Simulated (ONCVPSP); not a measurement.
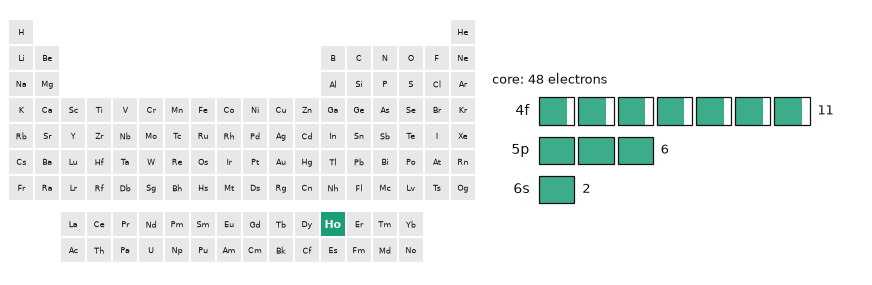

Figure 1. Left, the place of holmium in the periodic table; right, the valence shells of the reference configuration: a box for each of the 2l + 1 orbitals, shaded by the share of the shell that is filled, with the electron count at the right.

**Ho: pseudopotential generation**

System: holmium (Ho, Z = 67), core [Kr] 4d10 5s2, reference valence 4f11 5p6 6s2, valence charge 19.
Method: ONCV potential, PBE, fully relativistic, made with ONCVPSP 4.0.1.

Input file:
```
# ATOM AND REFERENCE CONFIGURATION
# atsym  z   nc   nv     iexc    psfile
  Ho 67.00   10    3        4      upf
#
#   n    l    f
    1    0    2.00
    2    0    2.00
    2    1    6.00
    3    0    2.00
    3    1    6.00
    3    2   10.00
    4    0    2.00
    4    1    6.00
    4    2   10.00
    5    0    2.00
    4    3   11.00
    5    1    6.00
    6    0    2.00
#
# PSEUDOPOTENTIAL AND OPTIMIZATION
# lmax
    3
#
#   l,   rc,      ep,       ncon, nbas, qcut
    0    3.25    0.00    3    7    2.50
    1    2.40    0.00    4    9    5.00
    2    2.85    0.06    4    9    3.00
    3    1.20    0.00    4    9   14.00
#
# LOCAL POTENTIAL
# lloc, lpopt,  rc(5),   dvloc0
    4    1    1.00    1.00
#
# VANDERBILT-KLEINMAN-BYLANDER PROJECTORs
# l, nproj, debl
    0    2    2.60
    1    3    2.00
    2    2    1.20
    3    3    0.70
#
# MODEL CORE CHARGE
# icmod, fcfact, rcfact
    3    5.75    1.00
#
# LOG DERIVATIVE ANALYSIS
# epsh1, epsh2, depsh
   -2.00    5.00    0.02
#
# OUTPUT GRID
# rlmax, drl
    6.00    0.01
#
# TEST CONFIGURATIONS
# ncnf
    4
# nvcnf
#   n    l    f
    3
    4    3   11.00
    5    1    6.00
    6    0    1.00
#
    3
    4    3   11.00
    5    1    6.00
    6    0    0.00
#
    3
    4    3   10.00
    5    1    6.00
    6    0    0.00
#
    4
    4    3   10.00
    5    1    6.00
    6    0    2.00
    5    2    1.00
#
```

Run as:
```bash
oncvpspr.x < Ho.dat > Ho.out
```

Output (extracts):
```
ONCVPSP  (Optimized Norm-Conservinng Vanderbilt PSeudopotential)
relativistic version 4.0.1

ONCVPSP  (Optimized Norm-Conservinng Vanderbilt PSeudopotential)
relativistic version 4.0.1 03/01/2019

While it is not required under the terms of the GNU GPL, it is
suggested that you cite D. R. Hamann, Phys. Rev. B 88, 085117 (2013)
in any publication utilizing these pseudopotentials.

relatom: ldiracfb convergence ERROR n,l,kap,iter,ierr=   4   3  -4   3  60
```

What the run reported:

| quantity | value |
| --- | --- |
| outcome | refused by the program |
| hardware | 1 CPU thread, shared host |

Diagnosis:

The generator stopped with the message “relatom: ldiracfb convergence ERROR n,l,kap,iter,ierr= 4 3 -4 3 60”.

Cost: the ONCVPSP run behind this lasted 0.05 s of wall time on one thread (processor not recorded).
